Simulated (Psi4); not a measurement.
# Single-point calculation, with input and output: SiNH4

- system: SiNH4, multiplicity 2
- method: CASSCF/cc-pVDZ, ROHF (Psi4 1.11)

The geometry comes from this level: PBE0-D4/def2-TZVP.

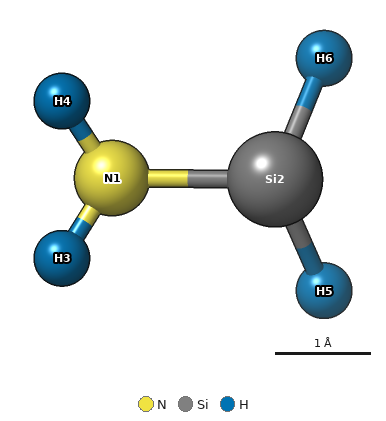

**Figure 1.** The structure as given in the input (ball-and-stick view, seen at a tilt; atoms are numbered from 1 in the order of the input). Bond lengths as drawn: H–N 1.01 Å, H–Si 1.49 Å and N–Si 1.72 Å.

Input file (h4nsi.inp):
```
memory 1.6 GB

molecule {
  0 2
  N     -0.11772994    -1.63177851     0.03949528
  Si     0.58090181     1.54069371     0.30537974
  H      1.06769526    -2.78904679    -0.90026553
  H     -0.95166608    -2.54451623     1.48834830
  H      1.24230595     2.47138383    -2.27541923
  H     -1.74157160     2.83251049     1.25534506
  units bohr
  symmetry c1
}

set {
  basis               cc-pVDZ
  reference           rohf
  puream              true
  scf_type            df
  restricted_docc     [9]
  active              [8]
  mcscf_type          df
  mcscf_maxiter       80
  mcscf_r_convergence 0.0001
  mcscf_e_convergence 1e-06
  nat_orbs            true
  maxiter             150
}

e = energy('casscf')
```

Run on 1 thread of Intel Xeon @ 2.50GHz (Skylake/Cascade Lake), 189 GiB of memory available, shared host.

Launch command:
```bash
psi4 h4nsi.inp h4nsi.out -n 1
```

Output:
```
Psi4 1.11 release

   => Loading Basis Set <=

    Name: CC-PVDZ
    Role: ORBITAL
    Keyword: BASIS

         ---------------------------------------------------------
                                   SCF
                             ROHF Reference
                        1 Threads,   1525 MiB Core
         ---------------------------------------------------------

  ==> Geometry <==

    Molecular point group: c1
    Full point group: C1

    Geometry (in Bohr), charge = 0, multiplicity = 2:

       Center              X                  Y                   Z               Mass
    ------------   -----------------  -----------------  -----------------  -----------------
         N           -0.426719920412    -2.071323977104    -0.148746956308    14.003074004430
         SI           0.271911829588     1.101148242896     0.117137503692    27.976926534650
         H            0.758705279588    -3.228592257104    -1.088507766308     1.007825032230
         H           -1.260656060412    -2.984061697104     1.300106063692     1.007825032230
         H            0.933315969588     2.031838362896    -2.463661466308     1.007825032230
         H           -2.050561580412     2.392965022896     1.067102823692     1.007825032230

  Running in c1 symmetry.

  Rotational constants: A =      3.09355  B =      0.46169  C =      0.42240 [cm^-1]
  Rotational constants: A =  92742.30213  B =  13841.06885  C =  12663.14855 [MHz]
  Nuclear repulsion =   57.591071191724176

  Charge       = 0
  Multiplicity = 2
  Electrons    = 25
  Nalpha       = 13
  Nbeta        = 12

  ==> Algorithm <==

  SCF Algorithm Type is DF.
  DIIS enabled.
  MOM disabled.
  Fractional occupation disabled.
  Guess Type is SAD.
  Energy threshold   = 1.00e-08
  Density threshold  = 1.00e-08
  Integral threshold = 1.00e-12

  ==> Primary Basis <==

  Basis Set: CC-PVDZ
    Blend: CC-PVDZ
    Number of shells: 26
    Number of basis functions: 52
    Number of Cartesian functions: 54
    Spherical Harmonics?: true
    Max angular momentum: 2

   => Loading Basis Set <=

    Name: (CC-PVDZ AUX)
    Role: JKFIT
    Keyword: DF_BASIS_SCF

  ==> Integral Setup <==

  DFHelper Memory: AOs need 0.007 GiB; user supplied 1.118 GiB.
  SCF_SUBTYPE=INCORE selected. In-core MEM_DF algorithm will be used.
  Using in-core AOs.

  ==> MemDFJK: Density-Fitted J/K Matrices <==

    J tasked:                   Yes
    K tasked:                   Yes
    wK tasked:                   No
    Memory [MiB]:              1144
    Algorithm:                 Core
    Schwarz Cutoff:           1E-12
    Mask sparsity (%):       0.0000
    Fitting Condition:        1E-10

   => Auxiliary Basis Set <=

  Basis Set: (CC-PVDZ AUX)
    Blend: CC-PVDZ-JKFIT
    Number of shells: 96
    Number of basis functions: 274
    Number of Cartesian functions: 311
    Spherical Harmonics?: true
    Max angular momentum: 3

  Minimum eigenvalue in the overlap matrix is 1.6041969204E-02.
  Reciprocal condition number of the overlap matrix is 3.6088011510E-03.
    Using symmetric orthogonalization.

  ==> Pre-Iterations <==

  SCF Guess: Superposition of Atomic Densities via on-the-fly atomic UHF (no occupation information).

   -------------------------
    Irrep   Nso     Nmo
   -------------------------
     A         52      52
   -------------------------
    Total      52      52
   -------------------------

  ==> Iterations <==

                           Total Energy        Delta E     RMS |[F,P]|

   @DF-ROHF iter SAD:  -345.02515402314287   -3.45025e+02   0.00000e+00
   @DF-ROHF iter   1:  -345.60292016474159   -5.77766e-01   5.40544e-03 DIIS
   @DF-ROHF iter   2:  -345.65701934165020   -5.40992e-02   3.28666e-03 DIIS
   @DF-ROHF iter   3:  -345.68295618195947   -2.59368e-02   5.48559e-04 DIIS
   @DF-ROHF iter   4:  -345.68442792294047   -1.47174e-03   1.06992e-04 DIIS
   @DF-ROHF iter   5:  -345.68450995056247   -8.20276e-05   3.00819e-05 DIIS
   @DF-ROHF iter   6:  -345.68451650886288   -6.55830e-06   6.73493e-06 DIIS
   @DF-ROHF iter   7:  -345.68451689926997   -3.90407e-07   1.66350e-06 DIIS
   @DF-ROHF iter   8:  -345.68451691958933   -2.03194e-08   3.13369e-07 DIIS
   @DF-ROHF iter   9:  -345.68451692043425   -8.44921e-10   7.70338e-08 DIIS
   @DF-ROHF iter  10:  -345.68451692048887   -5.46265e-11   1.90359e-08 DIIS
   @DF-ROHF iter  11:  -345.68451692049291   -4.03588e-12   4.81344e-09 DIIS
  Energy and wave function converged.

  ==> Post-Iterations <==

    Orbital Energies [Eh]
    ---------------------

    Doubly Occupied:

       1A    -68.786572     2A    -15.542231     3A     -6.132961
       4A     -4.238866     5A     -4.238314     6A     -4.238034
       7A     -1.133954     8A     -0.697730     9A     -0.655849
      10A     -0.529563    11A     -0.467283    12A     -0.433632

    Singly Occupied:

      13A     -0.104905

    Virtual:

      14A      0.156269    15A      0.204615    16A      0.228491
      17A      0.251321    18A      0.251560    19A      0.418976
      20A      0.433764    21A      0.477870    22A      0.515997
      23A      0.556200    24A      0.585981    25A      0.637119
      26A      0.639251    27A      0.785296    28A      0.826013
      29A      0.930631    30A      0.967541    31A      1.071121
      32A      1.080275    33A      1.203769    34A      1.231402
      35A      1.415938    36A      1.477442    37A      1.584713
      38A      1.658598    39A      1.765902    40A      1.801807
      41A      1.866536    42A      1.916532    43A      2.047015
      44A      2.156389    45A      2.242299    46A      2.305347
      47A      2.365934    48A      2.604940    49A      2.607487
      50A      2.775802    51A      3.122801    52A      3.290032

    Final Occupation by Irrep:
              A
    DOCC [    12 ]
    SOCC [     1 ]
    NA   [    13 ]
    NB   [    12 ]

  @DF-ROHF Final Energy:  -345.68451692049291

   => Energetics <=

    Nuclear Repulsion Energy =             57.5910711917241755
    One-Electron Energy =                -592.0516054599598874
    Two-Electron Energy =                 188.7760173477427941
    Total Energy =                       -345.6845169204929107

Computation Completed

Properties will be evaluated at   0.000000,   0.000000,   0.000000 [a0]

Properties computed using the SCF density matrix

 Multipole Moments:

 ------------------------------------------------------------------------------------
     Multipole            Electronic (a.u.)      Nuclear  (a.u.)        Total (a.u.)
 ------------------------------------------------------------------------------------

 L = 1.  Multiply by 2.5417464519 to convert [e a0] to [Debye]
 Dipole X            :          1.0058279           -0.7994702            0.2063577
 Dipole Y            :          0.3645395           -0.8710430           -0.5065035
 Dipole Z            :          0.8124774           -0.5862640            0.2262134
 Magnitude           :                                                    0.5918630

 ------------------------------------------------------------------------------------

	total time  =          2 seconds =       0.03 minutes
  Constructing Basis Sets for MCSCF...

   => Loading Basis Set <=

    Name: (CC-PVDZ AUX)
    Role: JKFIT
    Keyword: DF_BASIS_SCF

         ---------------------------------------------------------
                Multi-Configurational Self-Consistent Field
                            (a 'D E T C I' module)

         ---------------------------------------------------------

Warning: iopen=0,opentype!=closed. Making iopen=1

   ==> Parameters <==

    EX LEVEL       =        7      H0 BLOCKSIZE  =     1000
    VAL EX LEVEL   =        0      H0 GUESS SIZE =     1000
    H0COUPLINGSIZE =        0      H0 COUPLING   =       NO
    MAXITER        =       12      NUM PRINT     =       20
    NUM ROOTS      =        1      ICORE         =        1
    PRINT LVL      =        1      FCI           =      YES
    R CONV         = 1.00e-07      MIXED         =      YES
    E CONV         = 1.00e-06      MIXED4        =      YES
    R4S            =       NO      REPL OTF      =       NO
    DIAG METHOD    =      SEM      FOLLOW ROOT   =        0
    PRECONDITIONER = DAVIDSON      UPDATE        = DAVIDSON
    S              =   0.5000      Ms0           =       NO
    GUESS VECTOR   =  H0BLOCK      OPENTYPE      = HIGHSPIN
    COLLAPSE SIZE  =        1      HD AVG        = EVANGELISTI
    MAX NUM VECS   =       13      REF SYM       =     AUTO
    IOPEN        =      YES

    EX ALLOW       =  1  1  1  1  1  1  1
    STATE AVERAGE  =  0(1.00)

   ==> CI Orbital and Space information <==

   ------------------------------------
               Space    Total     A
   ------------------------------------
                 Nso       52    52
                 Nmo       52    52
               Ndocc       12    12
               Nsocc        1     1
   ------------------------------------
               MCSCF Spaces
   ------------------------------------
         Frozen DOCC        0     0
     Restricted DOCC        9     9
              Active        8     8
     Restricted UOCC       35    35
         Frozen UOCC        0     0
   ------------------------------------

   ==> Setting up CI strings <==

    There are 70 alpha and 56 beta strings
    The CI space requires 3920 (3.92E+03) determinants and 1 blocks

   ==> Setting up DF-MCSCF integrals <==

  DFHelper Memory: AOs need 0.007 GiB; user supplied 1.192 GiB.
  SCF_SUBTYPE=INCORE selected. In-core MEM_DF algorithm will be used.
  Using in-core AOs.

  ==> MemDFJK: Density-Fitted J/K Matrices <==

    J tasked:                   Yes
    K tasked:                   Yes
    wK tasked:                   No
    Memory [MiB]:              1220
    Algorithm:                 Core
    Schwarz Cutoff:           1E-12
    Mask sparsity (%):       0.0000
    Fitting Condition:        1E-10

   => Auxiliary Basis Set <=

  Basis Set: (CC-PVDZ AUX)
    Blend: CC-PVDZ-JKFIT
    Number of shells: 96
    Number of basis functions: 274
    Number of Cartesian functions: 311
    Spherical Harmonics?: true
    Max angular momentum: 3

  DFHelper Memory: AOs need 0.007 GiB; user supplied 1.192 GiB.
  SCF_SUBTYPE=INCORE selected. In-core MEM_DF algorithm will be used.
  Using in-core AOs.

   ==> Starting DF-MCSCF iterations <==

           Iter         Total Energy       Delta E   Orb RMS    CI RMS  NCI NORB
   @DF-MCSCF  1:   -345.692383452822   -7.8665e-03  1.27e-03  2.83e-07    8    1  Initial CI
   @DF-MCSCF  2:   -345.711053207626   -1.8670e-02  2.44e-03  6.82e-07   11    1  TS
   @DF-MCSCF  3:   -345.721683654457   -1.0630e-02  1.70e-03  1.66e-06    9    1  TS
   @DF-MCSCF  4:   -345.726802656849   -5.1190e-03  9.62e-04  1.23e-06    9    1  TS, DIIS
   @DF-MCSCF  5:   -345.729241440336   -2.4388e-03  5.51e-04  8.12e-07    9    1  TS, DIIS
   @DF-MCSCF  6:   -345.731072817183   -1.8314e-03  4.11e-04  4.11e-07   10    1  TS, DIIS
   @DF-MCSCF  7:   -345.731923645853   -8.5083e-04  4.27e-04  1.62e-07   11    1  TS, DIIS
   @DF-MCSCF  8:   -345.732390099575   -4.6645e-04  4.39e-04  2.67e-07   10    1  TS, DIIS
   @DF-MCSCF  9:   -345.731486543418    9.0356e-04  4.09e-04  1.80e-07   11    1  TS, DIIS
   @DF-MCSCF 10:   -345.730275572736    1.2110e-03  3.60e-04  3.02e-07   11    1  TS, DIIS
   @DF-MCSCF 11:   -345.730222416322    5.3156e-05  2.82e-04  2.17e-07    9    1  TS, DIIS
   @DF-MCSCF 12:   -345.730395294674   -1.7288e-04  2.76e-04  1.88e-07   10    1  TS, DIIS
   @DF-MCSCF 13:   -345.730188415567    2.0688e-04  1.67e-04  1.47e-07   11    1  TS, DIIS
   @DF-MCSCF 14:   -345.730153362731    3.5053e-05  1.12e-04  1.11e-07   11    1  TS, DIIS
   @DF-MCSCF 15:   -345.730182396947   -2.9034e-05  9.40e-05  9.73e-08   11    1  TS, DIIS
   @DF-MCSCF 16:   -345.730218788824   -3.6392e-05  7.95e-05  9.22e-08   10    1  TS, DIIS
   @DF-MCSCF 17:   -345.730254981681   -3.6193e-05  7.07e-05  4.46e-08   11    1  TS, DIIS
   @DF-MCSCF 18:   -345.730274114843   -1.9133e-05  5.83e-05  5.40e-08   10    1  TS, DIIS
   @DF-MCSCF 19:   -345.730300008802   -2.5894e-05  5.46e-05  4.27e-08   11    1  TS, DIIS
   @DF-MCSCF 20:   -345.730307498527   -7.4897e-06  4.64e-05  2.69e-08   11    1  TS, DIIS
   @DF-MCSCF 21:   -345.730321042314   -1.3544e-05  3.67e-05  2.33e-08   11    1  TS, DIIS
   @DF-MCSCF 22:   -345.730327304477   -6.2622e-06  2.61e-05  3.01e-08   11    1  TS, DIIS
   @DF-MCSCF 23:   -345.730333582878   -6.2784e-06  1.71e-05  2.36e-08   11    1  TS, DIIS
   @DF-MCSCF 24:   -345.730337108611   -3.5257e-06  8.98e-06  8.26e-09   12    1  TS, DIIS
   @DF-MCSCF 25:   -345.730337559542   -4.5093e-07  6.08e-06  7.81e-09   10    1  TS, DIIS

          @DF-MCSCF has converged!

   @DF-MCSCF Final Energy: -345.730337559542363

   Computing CI Natural Orbitals

   ==> Starting CI iterations <==

    H0 Block Eigenvalue = -345.72943504

    Simultaneous Expansion Method (Block Davidson Method)
    Using 1 initial trial vectors

     Iter   Root       Total Energy       Delta E      C RMS

   @CI  0:     0   -345.729435044077   -1.0020E+01   5.0805E-02
   @CI  1:     0   -345.730302505782   -8.6746E-04   8.9426E-03
   @CI  2:     0   -345.730333361788   -3.0856E-05   3.1243E-03
   @CI  3:     0   -345.730337243432   -3.8816E-06   7.3186E-04
   @CI  4:     0   -345.730337483826   -2.4039E-07   3.1970E-04 c

   ==> Energetics <==

    SCF energy =         -345.684516920492911
    Total MCSCF energy = -345.730337559542363

   ==> MCSCF root 0 information <==

    MCSCF Root 0 energy =  -345.730337483826077

   Active Space Natural occupation numbers:

         A   1.984169         A   1.978446         A   1.977740
         A   1.002936         A   0.018631         A   0.017484
         A   0.015251         A   0.005342

   The 20 most important determinants:

    *   1   -0.983966  (    0,    0)  10AX 11AX 12AX 13AA
    *   2   -0.052279  (   16,   20)  10AX 11AX 13AA 16AX
    *   3   -0.047723  (    7,   11)  10AX 12AX 13AA 15AX
    *   4   -0.035956  (    2,    4)  10AX 11AX 13AA 14AX
    *   5   -0.030175  (    7,    2)  10AX 12AX 13AX 15AA
    *   6   -0.029960  (    3,    5)  10AX 12AX 13AA 14AX
    *   7    0.026478  (    2,   10)  10AX 11AX 13AA 14AA 15AB
    *   8    0.026256  (    6,    4)  10AX 11AX 13AA 14AB 15AA
    *   9   -0.025872  (    4,    6)  11AX 12AX 13AA 14AX
    *  10    0.025711  (   16,    3)  10AA 11AX 12AB 13AX 16AA
    *  11    0.025083  (    2,    1)  10AX 11AX 13AX 14AA
    *  12    0.024281  (    3,    3)  10AA 11AB 12AX 13AX 14AA
    *  13    0.024058  (    4,   11)  10AB 11AA 12AX 13AA 14AA 15AB
    *  14   -0.023864  (   35,    3)  10AA 11AX 12AX 13AB 17AA
    *  15    0.023561  (    7,    6)  10AA 11AB 12AX 13AA 14AB 15AA
    *  16   -0.022853  (    7,    5)  10AX 12AX 13AA 14AB 15AA
    *  17   -0.022223  (    3,   11)  10AX 12AX 13AA 14AA 15AB
    *  18   -0.021743  (    6,   10)  10AX 11AX 13AA 15AX
    *  19   -0.021440  (   38,   37)  11AX 12AX 13AA 17AX
    *  20   -0.021318  (    4,   20)  10AB 11AX 12AA 13AA 14AA 16AB

Properties will be evaluated at   0.000000,   0.000000,   0.000000 [a0]

Properties computed using the CASSCF density matrix

 Multipole Moments:

 ------------------------------------------------------------------------------------
     Multipole            Electronic (a.u.)      Nuclear  (a.u.)        Total (a.u.)
 ------------------------------------------------------------------------------------

 L = 1.  Multiply by 2.5417464519 to convert [e a0] to [Debye]
 Dipole X            :          0.9491023           -0.7994702            0.1496321
 Dipole Y            :          0.2919474           -0.8710430           -0.5790956
 Dipole Z            :          0.7719623           -0.5862640            0.1856983
 Magnitude           :                                                    0.6262790

 ------------------------------------------------------------------------------------

    Psi4 run time: 0:00:26.83
```

Summary:

| quantity | value |
| --- | --- |
| outcome | converged |
| total energy | −345.730337 hartree |
| SCF energy | −345.684517 hartree |
| CASSCF energy | −345.730337 hartree |
| correlation energy | −0.045821 hartree |
| basis functions | 52 |
| wall time | 29 s |
| peak memory | 0.26 GiB |

Notes:

The record of the run, not the program, notes: active space taken by orbital order; may be a local solution.
